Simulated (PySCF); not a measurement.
## Geometry relaxation, with input and output: C4H5F3O2 (part 1 of 2)

C4H5F3O2, SMILES CCOC(=O)C(F)(F)F, computed with PBE0-D3(BJ)/def2-SVP geometry optimisation from a GFN2-xTB Hessian, gas phase (PySCF 2.14.0).

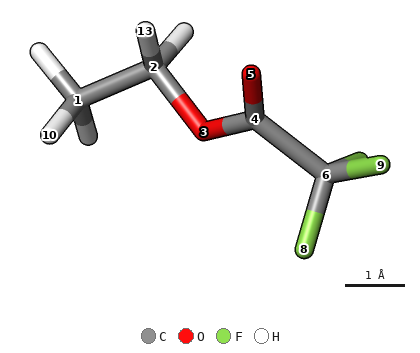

Fig. 1: The starting structure (stick view, seen at a tilt; atoms are numbered from 1 in the order of the input). Bond lengths as drawn: C–C 1.52 to 1.56 Å, C–F 1.33 to 1.34 Å, C–H 1.09 Å and C–O 1.19 to 1.44 Å.

Input file:
```
{"job": {"kind": "geom", "xc": "PBE0", "basis": "def2-SVP", "d3": "d3bj", "grid": 1, "maxiter": 40}, "charge": 0, "multiplicity": 1}
C      2.292158     0.351871    -0.033853
C      1.112174    -0.486642     0.413382
O     -0.089729     0.136408    -0.079077
C     -1.184537    -0.055789     0.613564
O     -1.284426    -0.267527     1.785065
C     -2.412040     0.032545    -0.344728
F     -2.335459    -0.888284    -1.313061
F     -2.474324     1.229802    -0.939817
F     -3.557213    -0.156925     0.303972
H      2.208539     1.359281     0.363664
H      3.212543    -0.097652     0.326285
H      2.323421     0.406964    -1.118235
H      1.046576    -0.547358     1.504332
H      1.161548    -1.504003     0.012536
```

The first line tells a small driver script what to run in PySCF; the rest is the geometry in Å.

Launched with:
```bash
OMP_NUM_THREADS=1 python <driver script> task.json out
```

Log:
```
step      E/eV     max force
  0    -16445.24202   0.9985
  1    -16445.34559   0.4658
  2    -16445.37756   0.4137
  3    -16445.38085   0.9725
  4    -16445.37399   0.7216
  5    -16445.39306   0.1691
  6    -16445.39257   0.3013
  7    -16445.39532   0.2328
  8    -16445.38490   0.6207
  9    -16445.39926   0.0408
 10    -16445.40039   0.3565
 11    -16445.40212   0.1606
 12    -16445.40370   0.1430
 13    -16445.40564   0.2743
 14    -16445.40663   0.1930
 15    -16445.40645   0.2154
 16    -16445.40612   0.5533
 17    -16445.40788   0.1964
 18    -16445.40894   0.0569
 19    -16445.40931   0.2451
 20    -16445.40982   0.1068
 21    -16445.41056   0.0648
 22    -16445.41129   0.1818
 23    -16445.41165   0.0697
 24    -16445.41200   0.0341
 25    -16445.41209   0.0486
 26    -16445.41209   0.0251
```

Trajectory as extended XYZ (Å, eV, eV/Å), 27 frames, from step=0 to step=26:
```
14
Properties=species:S:1:pos:R:3:forces:R:3 step=0 energy=-16445.24202
C     2.2922    0.3519   -0.0339   -0.6530  -0.4770   0.1840
C     1.1122   -0.4866    0.4134    0.3550   0.8540   0.1130
O    -0.0897    0.1364   -0.0791    0.4910  -0.6210  -0.4430
C    -1.1845   -0.0558    0.6136   -0.9860   0.1500  -0.0470
O    -1.2844   -0.2675    1.7851   -0.0400  -0.2120  -0.0690
C    -2.4120    0.0325   -0.3447   -0.5460   0.2930  -0.2380
F    -2.3355   -0.8883   -1.3131    0.2350   0.1080   0.3910
F    -2.4743    1.2298   -0.9398    0.2100  -0.2030   0.2350
F    -3.5572   -0.1569    0.3040    0.5210   0.0020   0.0500
H     2.2085    1.3593    0.3637    0.0090   0.4190   0.1780
H     3.2125   -0.0977    0.3263    0.4380  -0.1640   0.1270
H     2.3234    0.4070   -1.1182    0.0760   0.0440  -0.4620
H     1.0466   -0.5474    1.5043   -0.0040  -0.0080   0.1580
H     1.1615   -1.5040    0.0125   -0.1070  -0.1850  -0.1760
14
Properties=species:S:1:pos:R:3:forces:R:3 step=1 energy=-16445.34559
C     2.2782    0.3775   -0.0300   -0.2910  -0.1960   0.0480
C     1.1306   -0.4890    0.4284    0.0750   0.2380   0.0290
O    -0.0959    0.0130   -0.1373    0.2760  -0.3050  -0.1590
C    -1.1947   -0.1316    0.5722   -0.3590   0.0320   0.1290
O    -1.2804   -0.3956    1.7366   -0.0690  -0.0660  -0.1910
C    -2.4255    0.0597   -0.3493   -0.2970   0.1370  -0.0270
F    -2.4445   -0.8987   -1.2843    0.0550   0.2830   0.2890
F    -2.3858    1.2455   -0.9647    0.0370  -0.3090   0.1420
F    -3.5542   -0.0142    0.3500    0.4300   0.0010  -0.1790
H     2.1866    1.3910    0.3708   -0.0060   0.1840   0.0640
H     3.2212   -0.0532    0.3203    0.1690  -0.0500   0.0560
H     2.3067    0.4359   -1.1219    0.0360   0.0100  -0.2000
H     1.0332   -0.4974    1.5228   -0.0130  -0.0210   0.0000
H     1.2439   -1.5301    0.0805   -0.0430   0.0620  -0.0020
14
Properties=species:S:1:pos:R:3:forces:R:3 step=2 energy=-16445.37756
C     2.2561    0.3786   -0.0564    0.0570   0.0180  -0.0190
C     1.1466   -0.4993    0.4678   -0.1160  -0.1330  -0.0560
O    -0.0961   -0.1024   -0.1608    0.2300  -0.1030   0.2420
C    -1.2023   -0.1958    0.5559    0.0070  -0.0520   0.0430
O    -1.2967   -0.4976    1.7115   -0.0440   0.0780  -0.2550
C    -2.4225    0.0989   -0.3497    0.2180   0.0100  -0.0470
F    -2.4421   -0.7690   -1.3596    0.0210  -0.0110  -0.0370
F    -2.3748    1.3287   -0.8591    0.0930  -0.0670   0.0920
F    -3.5365   -0.0310    0.3348   -0.2170  -0.0020   0.1790
H     2.1175    1.4315    0.2505   -0.0110  -0.1940  -0.0540
H     3.2235    0.0269    0.3467   -0.1540   0.0680  -0.0840
H     2.3010    0.3393   -1.1584    0.0210   0.0070   0.1370
H     1.0398   -0.4260    1.5660   -0.0670  -0.0170  -0.2470
H     1.3056   -1.5702    0.2048   -0.0390   0.3980   0.1060
14
Properties=species:S:1:pos:R:3:forces:R:3 step=3 energy=-16445.38085
C     2.2449    0.3944   -0.0635    0.1380   0.0890   0.0020
C     1.1455   -0.4829    0.4770   -0.0230  -0.0220  -0.0740
O    -0.0940   -0.0882   -0.1264   -0.1310   0.0410   0.0250
C    -1.2092   -0.2509    0.5605   -0.0940  -0.2190   0.7380
O    -1.3215   -0.6446    1.6950    0.0750   0.3060  -0.9200
C    -2.4092    0.1037   -0.3474   -0.0230   0.0850   0.0890
F    -2.4933   -0.8079   -1.3169   -0.0280   0.1330   0.0000
F    -2.2519    1.3082   -0.9041   -0.0620  -0.3190   0.1170
F    -3.5429    0.0947    0.3383    0.2480   0.0320  -0.0780
H     2.0949    1.4510    0.2256    0.0030  -0.1980  -0.0530
H     3.2166    0.0608    0.3447   -0.1550   0.0620  -0.0810
H     2.2932    0.3380   -1.1654   -0.0070   0.0040   0.1640
H     1.0477   -0.4239    1.5695   -0.0170   0.0350   0.0290
H     1.2984   -1.5396    0.2071    0.0760  -0.0280   0.0420
14
Properties=species:S:1:pos:R:3:forces:R:3 step=4 energy=-16445.37399
C     2.2400    0.3945   -0.0438    0.0850   0.0940   0.0170
C     1.1432   -0.5044    0.4510   -0.0110   0.0290  -0.1000
O    -0.0890   -0.1444   -0.1724   -0.3750   0.1250  -0.0540
C    -1.2007   -0.2214    0.5446    0.2780   0.1200  -0.4500
O    -1.3101   -0.4950    1.6957    0.0960  -0.2120   0.6830
C    -2.4051    0.0904   -0.3434   -0.2550  -0.0270   0.0910
F    -2.4985   -0.8270   -1.3035   -0.1180   0.0450  -0.0310
F    -2.2653    1.2840   -0.9054   -0.1170   0.1090  -0.1150
F    -3.5223    0.0782    0.3771    0.2790   0.0100  -0.2740
H     2.0788    1.4304    0.2823    0.0030   0.0720  -0.0060
H     3.2079    0.0548    0.3529   -0.0100   0.0010   0.0390
H     2.3040    0.3798   -1.1403   -0.0380  -0.0080  -0.0410
H     1.0072   -0.4668    1.5340    0.0470   0.0400   0.2550
H     1.3291   -1.5404    0.1653    0.1370  -0.3980  -0.0140
14
Properties=species:S:1:pos:R:3:forces:R:3 step=5 energy=-16445.39306
C     2.2428    0.3893   -0.0645    0.0290   0.0180  -0.0050
C     1.1473   -0.4917    0.4785   -0.0070  -0.0600   0.0000
O    -0.0911   -0.1245   -0.1503    0.0590  -0.0210  -0.0060
C    -1.2025   -0.2514    0.5476   -0.0900  -0.0010   0.0930
O    -1.3108   -0.5919    1.6902    0.0020   0.0130  -0.1580
C    -2.4090    0.1009   -0.3495   -0.0290   0.0450  -0.0320
F    -2.4936   -0.7670   -1.3602    0.0390   0.1250   0.1070
F    -2.2803    1.3283   -0.8553    0.0040  -0.1630   0.0340
F    -3.5306    0.0478    0.3465    0.0500  -0.0160  -0.0030
H     2.0845    1.4432    0.2177   -0.0010  -0.0950  -0.0310
H     3.2122    0.0633    0.3458   -0.0500   0.0380  -0.0350
H     2.2920    0.3262   -1.1635    0.0050   0.0000   0.0820
H     1.0337   -0.4033    1.5709   -0.0110   0.0040  -0.0900
H     1.3248   -1.5564    0.2401   -0.0010   0.1130   0.0430
14
Properties=species:S:1:pos:R:3:forces:R:3 step=6 energy=-16445.39257
C     2.2477    0.3789   -0.0677   -0.0160   0.0220  -0.0440
C     1.1400   -0.4789    0.4789    0.0090  -0.0380   0.0740
O    -0.0899   -0.1055   -0.1535   -0.0600   0.0390  -0.0440
C    -1.2033   -0.2396    0.5419    0.1190  -0.1100   0.2540
O    -1.3081   -0.5993    1.6802    0.0070   0.0710  -0.2240
C    -2.4094    0.1044   -0.3467    0.1190  -0.1290   0.0660
F    -2.4612   -0.7426   -1.3700   -0.0540  -0.1380  -0.1170
F    -2.3188    1.3324   -0.8343    0.0300   0.2670  -0.0270
F    -3.5196    0.0006    0.3522   -0.2360  -0.0020   0.0600
H     2.1025    1.4328    0.2059   -0.0040   0.0420  -0.0090
H     3.2075    0.0438    0.3462    0.0750  -0.0030   0.0300
H     2.3028    0.3074   -1.1641   -0.0110  -0.0070   0.0160
H     1.0204   -0.3771    1.5686    0.0250   0.0030  -0.0510
H     1.3087   -1.5446    0.2564   -0.0020  -0.0190   0.0170
14
Properties=species:S:1:pos:R:3:forces:R:3 step=7 energy=-16445.39532
C     2.2428    0.3823   -0.0674    0.1280   0.1510  -0.0680
C     1.1447   -0.4918    0.4729   -0.0230  -0.0020   0.0470
O    -0.0890   -0.1458   -0.1750    0.0080   0.0140   0.0140
C    -1.1982   -0.2634    0.5319    0.0520   0.0200  -0.1260
O    -1.2971   -0.6139    1.6690   -0.0300  -0.0500   0.1480
C    -2.4105    0.1112   -0.3405    0.0270  -0.0400  -0.0140
F    -2.4936   -0.7179   -1.3800   -0.0340   0.0060   0.0200
F    -2.2956    1.3512   -0.8049    0.0070   0.0550  -0.0060
F    -3.5213    0.0240    0.3673   -0.0270  -0.0210  -0.0260
H     2.0465    1.4477    0.1583    0.0570  -0.2170  -0.0620
H     3.2043    0.0978    0.3994   -0.1720   0.0690  -0.1010
H     2.3378    0.2656   -1.1619    0.0080   0.0440   0.1700
H     1.0118   -0.3778    1.5583    0.0100  -0.0060  -0.0030
H     1.3365   -1.5565    0.2664   -0.0110  -0.0230   0.0070
14
Properties=species:S:1:pos:R:3:forces:R:3 step=8 energy=-16445.38490
C     2.2391    0.3820   -0.0920   -0.1620  -0.2190   0.1200
C     1.1496   -0.4677    0.5188    0.0090  -0.1020  -0.0320
O    -0.0877   -0.1459   -0.1462    0.1030  -0.0790   0.1880
C    -1.2075   -0.3145    0.5318   -0.0920   0.1130  -0.1490
O    -1.3279   -0.7059    1.6547    0.0130  -0.0370  -0.0380
C    -2.4040    0.1048   -0.3537   -0.0730   0.2850  -0.2170
F    -2.4944   -0.6761   -1.4371    0.1120   0.2830   0.3050
F    -2.2524    1.3798   -0.7565   -0.0740  -0.6060   0.1120
F    -3.5343    0.0110    0.3251    0.1520   0.0020  -0.0550
H     2.0963    1.4390    0.1479   -0.0730   0.2110   0.0380
H     3.2121    0.0741    0.3026    0.1720  -0.0600   0.0760
H     2.2612    0.2771   -1.1818   -0.0120  -0.0620  -0.1420
H     1.0345   -0.2913    1.6045   -0.0300  -0.0240  -0.2150
H     1.3346   -1.5536    0.3759   -0.0460   0.2940   0.0080
14
Properties=species:S:1:pos:R:3:forces:R:3 step=9 energy=-16445.39926
C     2.2453    0.3792   -0.0758    0.0010   0.0180  -0.0030
C     1.1440   -0.4779    0.4892    0.0030   0.0220  -0.0120
O    -0.0886   -0.1217   -0.1529   -0.0080   0.0040  -0.0140
C    -1.2030   -0.2695    0.5376   -0.0030   0.0180   0.0040
O    -1.3118   -0.6427    1.6683    0.0000  -0.0220  -0.0070
C    -2.4082    0.1075   -0.3456    0.0140   0.0000   0.0060
F    -2.4771   -0.7104   -1.3938    0.0030  -0.0100  -0.0230
F    -2.2949    1.3544   -0.7952    0.0090   0.0080   0.0060
F    -3.5277    0.0058    0.3454   -0.0340  -0.0080   0.0210
H     2.0801    1.4411    0.1601   -0.0030  -0.0200  -0.0110
H     3.2089    0.0751    0.3584    0.0050   0.0080  -0.0020
H     2.3092    0.2721   -1.1686    0.0030  -0.0040   0.0130
H     1.0246   -0.3531    1.5744    0.0020   0.0140   0.0220
H     1.3185   -1.5472    0.2926    0.0080  -0.0270   0.0000
14
Properties=species:S:1:pos:R:3:forces:R:3 step=10 energy=-16445.40039
C     2.2498    0.3719   -0.0880   -0.0420   0.0050  -0.0240
C     1.1425   -0.4597    0.5053    0.0220  -0.0200   0.0440
O    -0.0867   -0.1038   -0.1426   -0.0640  -0.0200   0.0300
C    -1.2060   -0.2872    0.5320    0.0140  -0.0850   0.2290
O    -1.3202   -0.7003    1.6522    0.0440   0.1010  -0.3390
C    -2.4082    0.1091   -0.3475   -0.0330   0.0180  -0.0480
F    -2.4691   -0.6718   -1.4285    0.0220   0.0950   0.1350
F    -2.3046    1.3749   -0.7520    0.0110  -0.1220   0.0280
F    -3.5274   -0.0260    0.3393   -0.0170  -0.0060  -0.0520
H     2.0947    1.4412    0.1203   -0.0060  -0.0240  -0.0120
H     3.2102    0.0710    0.3518    0.0530  -0.0010   0.0150
H     2.3106    0.2358   -1.1790   -0.0120  -0.0080   0.0600
H     1.0281   -0.3033    1.5904    0.0140   0.0000  -0.0810
H     1.3054   -1.5391    0.3402   -0.0080   0.0690   0.0120
14
Properties=species:S:1:pos:R:3:forces:R:3 step=11 energy=-16445.40212
C     2.2459    0.3724   -0.0922   -0.0340  -0.0410   0.0200
C     1.1428   -0.4582    0.5099    0.0070  -0.0500   0.0290
O    -0.0884   -0.1184   -0.1466    0.0170  -0.0100   0.0600
C    -1.2066   -0.3044    0.5290   -0.0240  -0.0160   0.0910
O    -1.3181   -0.7287    1.6429    0.0030   0.0420  -0.1550
C    -2.4070    0.1133   -0.3446   -0.0120   0.0210  -0.0440
F    -2.4715   -0.6550   -1.4322    0.0090   0.0550   0.0570
F    -2.2841    1.3821   -0.7356   -0.0230  -0.1200   0.0410
F    -3.5336   -0.0166    0.3328    0.0630   0.0120  -0.0240
H     2.0830    1.4408    0.1030   -0.0160   0.0480  -0.0020
H     3.2097    0.0856    0.3504    0.0330  -0.0110   0.0190
H     2.3075    0.2242   -1.1792   -0.0040  -0.0190  -0.0220
H     1.0260   -0.2845    1.5919    0.0010  -0.0090  -0.0760
H     1.3138   -1.5400    0.3642   -0.0200   0.0960   0.0060
14
Properties=species:S:1:pos:R:3:forces:R:3 step=12 energy=-16445.40370
C     2.2461    0.3684   -0.0969   -0.0010  -0.0010   0.0100
C     1.1419   -0.4532    0.5152    0.0050   0.0270  -0.0440
O    -0.0883   -0.1119   -0.1395   -0.0150  -0.0020   0.0170
C    -1.2082   -0.3100    0.5297    0.0130   0.0640  -0.0460
O    -1.3220   -0.7429    1.6379   -0.0080  -0.0350   0.0120
C    -2.4057    0.1142   -0.3434    0.0160   0.0520  -0.0480
F    -2.4597   -0.6339   -1.4445    0.0050   0.0360   0.0290
F    -2.2876    1.3913   -0.7103   -0.0300  -0.1340   0.0400
F    -3.5337   -0.0350    0.3257    0.0220   0.0180  -0.0090
H     2.0784    1.4422    0.0749   -0.0060  -0.0200  -0.0050
H     3.2091    0.0932    0.3583   -0.0070   0.0030  -0.0080
H     2.3135    0.1978   -1.1816   -0.0010  -0.0070   0.0250
H     1.0294   -0.2744    1.5937   -0.0070   0.0200   0.0280
H     1.3059   -1.5331    0.3747    0.0130  -0.0220  -0.0010
14
Properties=species:S:1:pos:R:3:forces:R:3 step=13 energy=-16445.40564
C     2.2513    0.3611   -0.1044    0.0150   0.0410  -0.0190
C     1.1399   -0.4349    0.5260    0.0120   0.0290  -0.0280
O    -0.0858   -0.0922   -0.1340   -0.0840  -0.0110   0.0410
C    -1.2085   -0.3279    0.5193    0.0010  -0.0490   0.1720
O    -1.3249   -0.8085    1.6109    0.0440   0.0910  -0.2550
C    -2.4063    0.1181   -0.3418   -0.0460  -0.0130   0.0280
F    -2.4603   -0.6000   -1.4623    0.0030   0.0170   0.0230
F    -2.2957    1.4025   -0.6720    0.0250  -0.0140  -0.0070
F    -3.5335   -0.0502    0.3260    0.0340  -0.0170  -0.0250
H     2.0839    1.4415    0.0305    0.0130  -0.0620  -0.0100
H     3.2103    0.0977    0.3669   -0.0230   0.0110  -0.0170
H     2.3261    0.1542   -1.1834   -0.0050   0.0050   0.0580
H     1.0292   -0.2298    1.6000    0.0020   0.0170   0.0380
H     1.2935   -1.5188    0.4123    0.0080  -0.0460   0.0000
14
Properties=species:S:1:pos:R:3:forces:R:3 step=14 energy=-16445.40663
C     2.2534    0.3533   -0.1117   -0.0030   0.0270  -0.0230
C     1.1373   -0.4229    0.5344    0.0150   0.0080   0.0460
O    -0.0856   -0.0823   -0.1313   -0.0630  -0.0030   0.0180
C    -1.2089   -0.3358    0.5131    0.0310  -0.0610   0.1360
O    -1.3243   -0.8378    1.5944    0.0260   0.0700  -0.1780
C    -2.4065    0.1194   -0.3403   -0.0550   0.0040  -0.0260
F    -2.4452   -0.5658   -1.4839   -0.0240   0.0540   0.1050
F    -2.3073    1.4156   -0.6321   -0.0060  -0.0810   0.0170
F    -3.5334   -0.0830    0.3199    0.0650   0.0150  -0.0970
H     2.0904    1.4361    0.0011    0.0130  -0.0380  -0.0100
H     3.2107    0.0957    0.3644   -0.0040   0.0030  -0.0010
H     2.3277    0.1239   -1.1857   -0.0080   0.0030   0.0410
H     1.0276   -0.1921    1.6057    0.0160  -0.0100  -0.0300
H     1.2833   -1.5118    0.4459   -0.0050   0.0100   0.0020
```

Cost: the PySCF run behind this (14 atoms in its input) took 7.1 min on one thread of Intel Xeon Platinum 8259CL, with a peak memory of 0.57 GiB. The host was shared with other jobs, which can slow a run.
